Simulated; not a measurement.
# C2H4AlN: geometry relaxation (part 3 of 3)

The same run, continued: C2H4AlN; RKS PBE0-D4/def2-TZVP.

Geometry of the input (Å):
```
C  -0.4497  1.8826  -0.7189
C  0.1110  0.9196  -0.1954
N  0.5748  -0.1813  0.4312
Al -0.8185  -1.1255  1.2556
H  -0.9072  2.7384  -1.1906
H  -0.9237  -4.2130  0.3069
H  1.5878  -0.3345  0.3619
H  -0.6218  -4.8532  0.0008
```

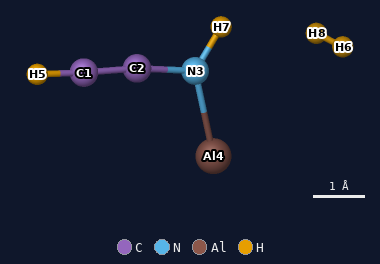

Fig. 1: The geometry at step 59 of the log (ball-and-stick view, seen at a tilt; atoms are numbered from 1 in the order of the input).

## Trajectory as extended XYZ, continued
```
8
Properties=species:S:1:pos:R:3:forces:R:3 step=41 energy=-10217.49636 accepted=F
C    -0.1338    1.8966   -0.5369   -0.0018  -0.0411   0.0151
C    -0.0377    0.7224   -0.2733   -0.0543   0.0234   0.0266
N    -0.0539   -0.5634    0.1047    0.0585   0.0510  -0.0563
Al   -1.4087   -0.9963    1.2788   -0.0023   0.0068  -0.0012
H    -0.1947    2.9279   -0.7870    0.0144  -0.0183  -0.0029
H    -0.3141   -4.0564    0.7231    0.2182   0.0592  -0.4479
H     0.6836   -1.1260   -0.2979   -0.0167  -0.0235   0.0197
H     0.0118   -3.9717    0.0399   -0.2159  -0.0576   0.4470
8
Properties=species:S:1:pos:R:3:forces:R:3 step=43 energy=-10217.49999
C    -0.1452    1.8997   -0.5377   -0.0018  -0.0154   0.0046
C    -0.0370    0.7273   -0.2721    0.0049  -0.0123   0.0064
N    -0.0358   -0.5571    0.1078   -0.0011   0.0015  -0.0042
Al   -1.3956   -0.9875    1.2781    0.0027   0.0059  -0.0049
H    -0.2120    2.9292   -0.7920    0.0027  -0.0005  -0.0019
H    -0.3420   -4.0498    0.7071    0.0663   0.0081  -0.1148
H     0.7062   -1.1193   -0.2870   -0.0097   0.0191   0.0000
H     0.0139   -4.0095    0.0472   -0.0640  -0.0064   0.1148
8
Properties=species:S:1:pos:R:3:forces:R:3 step=44 energy=-10217.50028
C    -0.1440    1.8985   -0.5364   -0.0016  -0.0062   0.0025
C    -0.0374    0.7259   -0.2716    0.0023  -0.0077   0.0042
N    -0.0379   -0.5587    0.1070   -0.0023  -0.0027  -0.0024
Al   -1.3991   -0.9876    1.2761    0.0010   0.0049  -0.0029
H    -0.2091    2.9281   -0.7904    0.0025   0.0000  -0.0012
H    -0.3346   -4.0455    0.7094    0.0297   0.0036  -0.0483
H     0.7027   -1.1211   -0.2896   -0.0043   0.0104  -0.0003
H     0.0119   -4.0066    0.0469   -0.0273  -0.0021   0.0483
8
Properties=species:S:1:pos:R:3:forces:R:3 step=45 energy=-10217.50060
C    -0.1367    1.8941   -0.5321   -0.0007  -0.0029   0.0021
C    -0.0404    0.7197   -0.2714   -0.0009   0.0043  -0.0011
N    -0.0520   -0.5662    0.1017   -0.0021  -0.0063  -0.0003
Al   -1.4151   -0.9881    1.2709   -0.0014   0.0037  -0.0004
H    -0.1924    2.9251   -0.7827    0.0021  -0.0019   0.0003
H    -0.2979   -4.0316    0.7237    0.0271   0.0039  -0.0509
H     0.6830   -1.1328   -0.2989    0.0007   0.0020  -0.0003
H     0.0041   -3.9871    0.0401   -0.0249  -0.0029   0.0506
8
Properties=species:S:1:pos:R:3:forces:R:3 step=47 energy=-10217.50096
C    -0.1337    1.8880   -0.5293   -0.0016   0.0647  -0.0189
C    -0.0438    0.7133   -0.2713    0.0093  -0.1206   0.0351
N    -0.0615   -0.5740    0.1001    0.0050   0.0283  -0.0140
Al   -1.4320   -0.9831    1.2664    0.0097   0.0035  -0.0105
H    -0.1803    2.9191   -0.7795   -0.0048   0.0171  -0.0021
H    -0.2511   -4.0156    0.7350    0.0016  -0.0012   0.0108
H     0.6769   -1.1405   -0.2955   -0.0198   0.0059   0.0105
H    -0.0220   -3.9742    0.0254    0.0006   0.0022  -0.0110
8
Properties=species:S:1:pos:R:3:forces:R:3 step=48 energy=-10217.50128
C    -0.1244    1.8823   -0.5242    0.0059  -0.0068  -0.0011
C    -0.0467    0.7050   -0.2697   -0.0036  -0.0024   0.0003
N    -0.0788   -0.5830    0.0960    0.0037   0.0176  -0.0110
Al   -1.4534   -0.9787    1.2614    0.0011  -0.0005  -0.0010
H    -0.1597    2.9150   -0.7716   -0.0035   0.0002   0.0040
H    -0.2082   -4.0030    0.7461    0.0272   0.0071  -0.0859
H     0.6486   -1.1567   -0.3080   -0.0052  -0.0089   0.0093
H    -0.0249   -3.9479    0.0213   -0.0256  -0.0063   0.0854
8
Properties=species:S:1:pos:R:3:forces:R:3 step=49 energy=-10217.50127 accepted=F
C    -0.1195    1.8783   -0.5220    0.0061  -0.0051  -0.0023
C    -0.0521    0.6991   -0.2736   -0.0064   0.0047  -0.0035
N    -0.0962   -0.5905    0.0848    0.0230   0.0212   0.0064
Al   -1.4642   -0.9738    1.2619   -0.0046  -0.0037  -0.0050
H    -0.1454    2.9127   -0.7642   -0.0049  -0.0039   0.0039
H    -0.1766   -3.9930    0.7515    0.0304   0.0101  -0.1260
H     0.6403   -1.1635   -0.3038   -0.0145  -0.0143   0.0009
H    -0.0337   -3.9363    0.0168   -0.0291  -0.0091   0.1256
8
Properties=species:S:1:pos:R:3:forces:R:3 step=51 energy=-10217.50185
C    -0.1115    1.8741   -0.5210    0.0033   0.0038  -0.0015
C    -0.0518    0.6951   -0.2701   -0.0013  -0.0039  -0.0034
N    -0.1051   -0.5929    0.0922    0.0038   0.0068  -0.0005
Al   -1.4839   -0.9672    1.2595   -0.0021  -0.0015  -0.0005
H    -0.1321    2.9083   -0.7642   -0.0014  -0.0042   0.0030
H    -0.1334   -3.9814    0.7532    0.0220   0.0111  -0.1321
H     0.6151   -1.1783   -0.3079   -0.0031  -0.0019   0.0035
H    -0.0448   -3.9247    0.0098   -0.0210  -0.0101   0.1316
8
Properties=species:S:1:pos:R:3:forces:R:3 step=52 energy=-10217.50218
C    -0.1082    1.8717   -0.5215    0.0007   0.0091  -0.0026
C    -0.0531    0.6926   -0.2707    0.0021  -0.0123   0.0007
N    -0.1117   -0.5950    0.0922    0.0041   0.0012   0.0047
Al   -1.4930   -0.9647    1.2581   -0.0033  -0.0004  -0.0017
H    -0.1257    2.9062   -0.7638   -0.0006  -0.0019   0.0004
H    -0.1009   -3.9738    0.7530    0.0130   0.0107  -0.1388
H     0.6105   -1.1829   -0.3007   -0.0042   0.0030  -0.0009
H    -0.0654   -3.9209    0.0047   -0.0118  -0.0093   0.1381
8
Properties=species:S:1:pos:R:3:forces:R:3 step=53 energy=-10217.50287
C    -0.1072    1.8716   -0.5193   -0.0017  -0.0110   0.0042
C    -0.0495    0.6917   -0.2718    0.0053   0.0023  -0.0080
N    -0.1094   -0.5965    0.0887   -0.0088   0.0087   0.0089
Al   -1.5092   -0.9483    1.2383   -0.0077  -0.0041   0.0056
H    -0.1277    2.9066   -0.7580    0.0018   0.0054  -0.0026
H    -0.0316   -4.0240    0.7495    0.0059   0.0069   0.0041
H     0.6152   -1.1845   -0.2984    0.0103  -0.0054  -0.0045
H    -0.1280   -3.8836    0.0223   -0.0052  -0.0028  -0.0078
8
Properties=species:S:1:pos:R:3:forces:R:3 step=55 energy=-10217.50363
C    -0.1025    1.8555   -0.5219   -0.0013  -0.0003   0.0004
C    -0.0494    0.6777   -0.2638    0.0049  -0.0001   0.0013
N    -0.1141   -0.6070    0.1081   -0.0051   0.0037  -0.0063
Al   -1.5267   -0.9508    1.2451    0.0002  -0.0017   0.0007
H    -0.1186    2.8886   -0.7702    0.0015  -0.0032  -0.0003
H     0.0173   -3.9437    0.7281   -0.0239   0.0104  -0.1215
H     0.6080   -1.2009   -0.2755   -0.0025  -0.0003   0.0053
H    -0.1615   -3.8863    0.0015    0.0262  -0.0085   0.1204
8
Properties=species:S:1:pos:R:3:forces:R:3 step=56 energy=-10217.50393
C    -0.1003    1.8534   -0.5216   -0.0013  -0.0039   0.0012
C    -0.0507    0.6751   -0.2644    0.0042   0.0015  -0.0004
N    -0.1199   -0.6096    0.1062   -0.0032   0.0062   0.0011
Al   -1.5336   -0.9474    1.2438   -0.0004  -0.0024  -0.0008
H    -0.1132    2.8867   -0.7691    0.0014  -0.0005  -0.0013
H     0.0408   -3.9435    0.7213   -0.0245   0.0107  -0.0991
H     0.6049   -1.2041   -0.2711   -0.0028  -0.0029   0.0015
H    -0.1754   -3.8775    0.0063    0.0266  -0.0086   0.0979
8
Properties=species:S:1:pos:R:3:forces:R:3 step=57 energy=-10217.50448
C    -0.0916    1.8513   -0.5243    0.0015  -0.0065   0.0013
C    -0.0543    0.6740   -0.2610   -0.0120   0.0051   0.0060
N    -0.1370   -0.6087    0.1147    0.0320   0.0012  -0.0228
Al   -1.5523   -0.9451    1.2493   -0.0059  -0.0016   0.0036
H    -0.0937    2.8834   -0.7771    0.0022  -0.0016  -0.0006
H     0.0871   -3.9337    0.7018    0.0052   0.0014   0.0018
H     0.5835   -1.2098   -0.2621   -0.0197   0.0009   0.0135
H    -0.1891   -3.8784    0.0101   -0.0033   0.0011  -0.0027
8
Properties=species:S:1:pos:R:3:forces:R:3 step=59 energy=-10217.50439 accepted=F
C    -0.0881    1.8477   -0.5237   -0.0003   0.0571  -0.0139
C    -0.0569    0.6712   -0.2588    0.0336  -0.0720  -0.0040
N    -0.1419   -0.6108    0.1166   -0.1377   0.0495   0.0842
Al   -1.5626   -0.9445    1.2476    0.0063   0.0053  -0.0060
H    -0.0832    2.8790   -0.7792   -0.0037   0.0009   0.0026
H     0.1206   -3.9171    0.6873   -0.0013   0.0018  -0.0102
H     0.5699   -1.2202   -0.2547    0.0996  -0.0429  -0.0622
H    -0.2052   -3.8722    0.0163    0.0035   0.0003   0.0095
8
Properties=species:S:1:pos:R:3:forces:R:3 step=60 energy=-10217.50464
C    -0.0894    1.8494   -0.5242    0.0011  -0.0014   0.0000
C    -0.0558    0.6722   -0.2600    0.0013  -0.0003  -0.0011
N    -0.1409   -0.6100    0.1158   -0.0032  -0.0023   0.0029
Al   -1.5582   -0.9445    1.2494   -0.0013   0.0007  -0.0002
H    -0.0878    2.8812   -0.7781    0.0005  -0.0006   0.0002
H     0.1040   -3.9259    0.6950   -0.0011   0.0023  -0.0117
H     0.5768   -1.2148   -0.2590   -0.0003   0.0016  -0.0010
H    -0.1962   -3.8746    0.0125    0.0030   0.0001   0.0108
8
Properties=species:S:1:pos:R:3:forces:R:3 step=61 energy=-10217.50387 accepted=F
C    -0.0770    1.8400   -0.5253    0.0023   0.0061  -0.0028
C    -0.0629    0.6635   -0.2569    0.0095  -0.0080  -0.0055
N    -0.1666   -0.6167    0.1210   -0.0384   0.0119   0.0332
Al   -1.5860   -0.9429    1.2547    0.0011   0.0041  -0.0046
H    -0.0576    2.8707   -0.7833   -0.0023  -0.0072   0.0031
H     0.1784   -3.8945    0.6628   -0.1452   0.0153  -0.2343
H     0.5457   -1.2320   -0.2452    0.0262  -0.0078  -0.0233
H    -0.2214   -3.8549    0.0237    0.1468  -0.0145   0.2341
8
Properties=species:S:1:pos:R:3:forces:R:3 step=63 energy=-10217.50487
C    -0.0771    1.8406   -0.5245   -0.0032  -0.0017   0.0029
C    -0.0604    0.6639   -0.2571   -0.0007   0.0001   0.0012
N    -0.1627   -0.6164    0.1211   -0.0015   0.0015   0.0009
Al   -1.5852   -0.9399    1.2513    0.0001   0.0018  -0.0011
H    -0.0629    2.8720   -0.7799    0.0032  -0.0019  -0.0015
H     0.1735   -3.8962    0.6645   -0.0555   0.0061  -0.0921
H     0.5482   -1.2305   -0.2515    0.0005  -0.0010  -0.0022
H    -0.2207   -3.8603    0.0274    0.0571  -0.0050   0.0919
8
Properties=species:S:1:pos:R:3:forces:R:3 step=64 energy=-10217.50503
C    -0.0768    1.8396   -0.5235   -0.0015   0.0033   0.0013
C    -0.0605    0.6628   -0.2565    0.0010  -0.0040  -0.0006
N    -0.1630   -0.6176    0.1212   -0.0093   0.0009   0.0030
Al   -1.5857   -0.9397    1.2516    0.0008   0.0017  -0.0003
H    -0.0615    2.8708   -0.7790    0.0021  -0.0009  -0.0005
H     0.1712   -3.8927    0.6661   -0.0128   0.0023  -0.0242
H     0.5445   -1.2329   -0.2555    0.0054  -0.0018  -0.0026
H    -0.2155   -3.8573    0.0270    0.0143  -0.0016   0.0239
8
Properties=species:S:1:pos:R:3:forces:R:3 step=65 energy=-10217.50509
C    -0.0740    1.8370   -0.5225   -0.0006   0.0012   0.0010
C    -0.0633    0.6597   -0.2575    0.0015  -0.0007  -0.0030
N    -0.1717   -0.6209    0.1178   -0.0035   0.0003   0.0097
Al   -1.5913   -0.9368    1.2539   -0.0001   0.0008  -0.0024
H    -0.0531    2.8685   -0.7766    0.0007  -0.0009  -0.0002
H     0.1844   -3.8823    0.6607    0.0046   0.0001   0.0052
H     0.5368   -1.2376   -0.2548    0.0006  -0.0009  -0.0051
H    -0.2153   -3.8547    0.0304   -0.0032   0.0000  -0.0052
8
Properties=species:S:1:pos:R:3:forces:R:3 step=67 energy=-10217.50519
C    -0.0594    1.8312   -0.5165    0.0034  -0.0075   0.0027
C    -0.0706    0.6528   -0.2557    0.0003   0.0075  -0.0093
N    -0.2016   -0.6271    0.1147    0.0032  -0.0039   0.0000
Al   -1.6203   -0.9221    1.2576    0.0042  -0.0007  -0.0027
H    -0.0176    2.8629   -0.7677   -0.0017  -0.0046   0.0032
H     0.2414   -3.8489    0.6462   -0.0280  -0.0004  -0.0367
H     0.4865   -1.2577   -0.2737   -0.0095   0.0103   0.0053
H    -0.2059   -3.8580    0.0464    0.0281  -0.0006   0.0374
8
Properties=species:S:1:pos:R:3:forces:R:3 step=68 energy=-10217.50522
C    -0.0611    1.8329   -0.5169    0.0028  -0.0027   0.0017
C    -0.0698    0.6545   -0.2565    0.0000   0.0028  -0.0070
N    -0.1983   -0.6257    0.1137    0.0008  -0.0022   0.0028
Al   -1.6161   -0.9237    1.2568    0.0029  -0.0006  -0.0023
H    -0.0218    2.8648   -0.7675   -0.0012  -0.0023   0.0021
H     0.2335   -3.8544    0.6498   -0.0093   0.0001  -0.0124
H     0.4921   -1.2544   -0.2732   -0.0055   0.0056   0.0022
H    -0.2060   -3.8609    0.0452    0.0095  -0.0006   0.0129
8
Properties=species:S:1:pos:R:3:forces:R:3 step=69 energy=-10217.50525
C    -0.0597    1.8343   -0.5153    0.0027  -0.0007   0.0011
C    -0.0707    0.6553   -0.2577   -0.0008   0.0003  -0.0050
N    -0.2013   -0.6254    0.1100   -0.0008   0.0007   0.0035
Al   -1.6169   -0.9228    1.2557    0.0017  -0.0009  -0.0016
H    -0.0186    2.8667   -0.7634   -0.0010  -0.0008   0.0013
H     0.2364   -3.8532    0.6527   -0.0012   0.0003  -0.0014
H     0.4869   -1.2547   -0.2796   -0.0021   0.0015   0.0002
H    -0.2035   -3.8672    0.0491    0.0014  -0.0004   0.0019
8
Properties=species:S:1:pos:R:3:forces:R:3 step=71 energy=-10217.50524 accepted=F
C    -0.0454    1.8407   -0.4990    0.0020  -0.0171   0.0041
C    -0.0774    0.6566   -0.2670   -0.0040   0.0103   0.0015
N    -0.2291   -0.6286    0.0776    0.0146   0.0042  -0.0166
Al   -1.6273   -0.9224    1.2446   -0.0021  -0.0009   0.0026
H     0.0138    2.8777   -0.7239   -0.0007  -0.0080   0.0004
H     0.2686   -3.8200    0.6769   -0.0388  -0.0068  -0.0511
H     0.4333   -1.2653   -0.3443   -0.0095   0.0106   0.0078
H    -0.1839   -3.9057    0.0864    0.0385   0.0077   0.0512
8
Properties=species:S:1:pos:R:3:forces:R:3 step=72 energy=-10217.50530
C    -0.0501    1.8380   -0.5040    0.0022  -0.0039   0.0013
C    -0.0758    0.6553   -0.2648   -0.0028   0.0010   0.0006
N    -0.2212   -0.6287    0.0860    0.0066   0.0049  -0.0021
Al   -1.6233   -0.9237    1.2484   -0.0012  -0.0009  -0.0002
H     0.0037    2.8736   -0.7356   -0.0010  -0.0035   0.0000
H     0.2586   -3.8282    0.6687   -0.0129  -0.0016  -0.0171
H     0.4521   -1.2623   -0.3223   -0.0038   0.0020   0.0001
H    -0.1916   -3.8909    0.0751    0.0129   0.0020   0.0174
8
Properties=species:S:1:pos:R:3:forces:R:3 step=73 energy=-10217.50526 accepted=F
C    -0.0467    1.8406   -0.4989    0.0021  -0.0067   0.0025
C    -0.0755    0.6567   -0.2658   -0.0033   0.0025   0.0027
N    -0.2236   -0.6284    0.0801    0.0044   0.0008  -0.0173
Al   -1.6252   -0.9257    1.2423    0.0004  -0.0001   0.0032
H     0.0096    2.8774   -0.7249    0.0000  -0.0050   0.0003
H     0.2641   -3.8203    0.6778   -0.0175  -0.0025  -0.0236
H     0.4365   -1.2646   -0.3460   -0.0034   0.0077   0.0087
H    -0.1866   -3.9027    0.0868    0.0173   0.0032   0.0235
8
Properties=species:S:1:pos:R:3:forces:R:3 step=75 energy=-10217.50532
C    -0.0472    1.8394   -0.4991    0.0018  -0.0015   0.0010
C    -0.0765    0.6554   -0.2669   -0.0027  -0.0001   0.0016
N    -0.2251   -0.6299    0.0773    0.0033   0.0014  -0.0040
Al   -1.6238   -0.9274    1.2432   -0.0008  -0.0003   0.0008
H     0.0094    2.8762   -0.7245   -0.0003  -0.0011  -0.0007
H     0.2640   -3.8182    0.6757   -0.0028  -0.0002  -0.0039
H     0.4409   -1.2644   -0.3416   -0.0012   0.0013   0.0012
H    -0.1893   -3.8981    0.0872    0.0027   0.0005   0.0040
8
Properties=species:S:1:pos:R:3:forces:R:3 step=76 energy=-10217.50533
C    -0.0453    1.8394   -0.4962    0.0015  -0.0010   0.0009
C    -0.0772    0.6547   -0.2681   -0.0018   0.0011   0.0006
N    -0.2280   -0.6314    0.0719    0.0020  -0.0013  -0.0022
Al   -1.6243   -0.9301    1.2404   -0.0003   0.0001   0.0003
H     0.0132    2.8768   -0.7183   -0.0003  -0.0004  -0.0007
H     0.2685   -3.8098    0.6780   -0.0033  -0.0007  -0.0045
H     0.4352   -1.2660   -0.3512   -0.0012   0.0016   0.0010
H    -0.1895   -3.9006    0.0948    0.0033   0.0006   0.0044
```

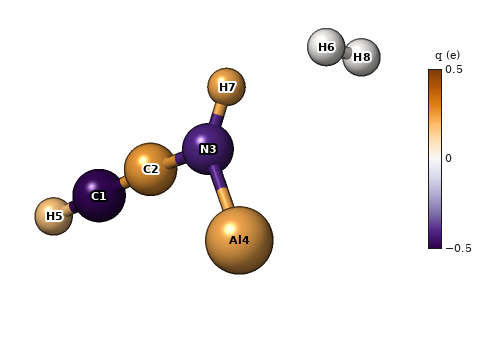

Fig. 2: Mulliken charges, as the colour of each atom (ball-and-stick view, seen at a tilt; atoms are numbered from 1 in the order of the input). By element: C −0.48 to +0.25, N −0.40, Al +0.22 and H 0.00 to +0.23 e.

## Results in brief

- outcome: converged
- total energy: −10217.5054 eV
- mean-field energy: −10217.3647 eV
- dispersion energy: −0.1406 eV
- SCF solution under orbital rotations: stable
- largest force (length of the vector) at the end: 0.006 eV/Å
- dipole moment: 1.65 D
- hardware: 2 threads of Intel Xeon @ 2.50GHz, 11 GiB of memory available, shared host
- wall time: 4.8 min (CPU time 9.2 min)
- peak memory: 0.37 GiB
